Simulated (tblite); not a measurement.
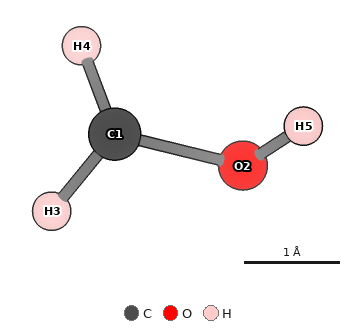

Figure 1. The structure as given in the input (ball-and-stick view, seen at a tilt; atoms are numbered from 1 in the order of the input). Bond lengths as drawn: C–H 1.14 to 1.15 Å, C–O 1.54 Å and H–O 0.96 Å.

# Run report: CH3O (charge −1), frequency calculation

- system: CH3O (hydroxymethylide), charge −1
- method: GFN2-xTB harmonic vibrations, gas phase (tblite 0.8.0)

### Input file
```
{"job": {"kind": "ir", "xc": "GFN2-xTB", "basis": "xTB"}, "charge": -1, "multiplicity": 1}
C     -0.442286     0.090883     0.358272
O      0.841377    -0.407386    -0.332342
H     -1.200399    -0.668592    -0.016377
H     -0.718809     1.022907    -0.259940
H      1.537361    -0.032106     0.216018
```

The first line tells a small driver script what to run in tblite; the rest is the geometry in Å.

Machine: 1 CPU thread, shared host.

Command:
```bash
OMP_NUM_THREADS=1 python <driver script> task.json out
```

### What the program printed
```
mode    cm-1     km/mol
  1     171.7     86.21
  2     822.9     99.85
  3    1034.9     13.48
  4    1189.9     17.79
  5    1256.6     58.83
  6    1523.9     85.58
  7    2294.8    839.45
  8    2480.7    469.87
  9    3563.4     38.84
ZPE 85.766  H(298)-E 97.640  G(298)-E 25.505 kJ/mol  S 241.94 J/(mol K)
```

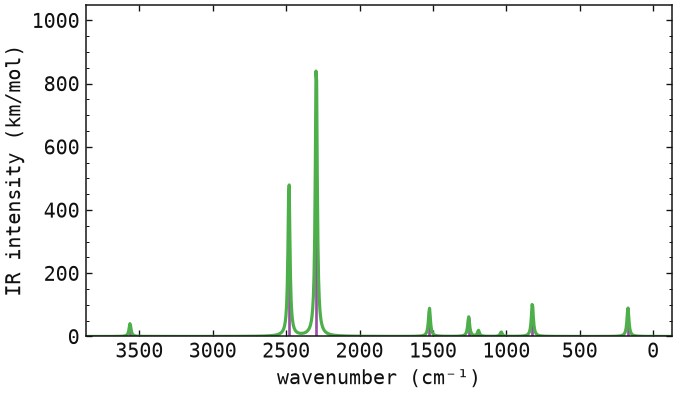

Figure 2. Harmonic infrared spectrum, unscaled: sticks (degenerate modes added up, dark ones marked on the axis) with a Lorentzian envelope of 16 cm⁻¹ full width, scaled to the tallest stick. 9 modes from 172 to 3563 cm⁻¹, none imaginary. The strongest line is at 2295 cm⁻¹ (839 km/mol). All modes, in cm⁻¹ (km/mol): 172 (86), 823 (100), 1035 (13.5), 1190 (17.8), 1257 (59), 1524 (86), 2295 (839), 2481 (470), 3563 (39).

### Key numbers

| quantity | value |
| --- | --- |
| outcome | converged |
| total energy | −212.1658 eV |
| zero-point energy | 20.4980 kcal/mol |
| peak memory | 0.19 GiB |

Cost: the GFN2-xTB harmonic vibrations run behind this (5 atoms in its input) needed 0.11 s (wall time) on one thread of Arm Neoverse N1. The machine was shared with other jobs.
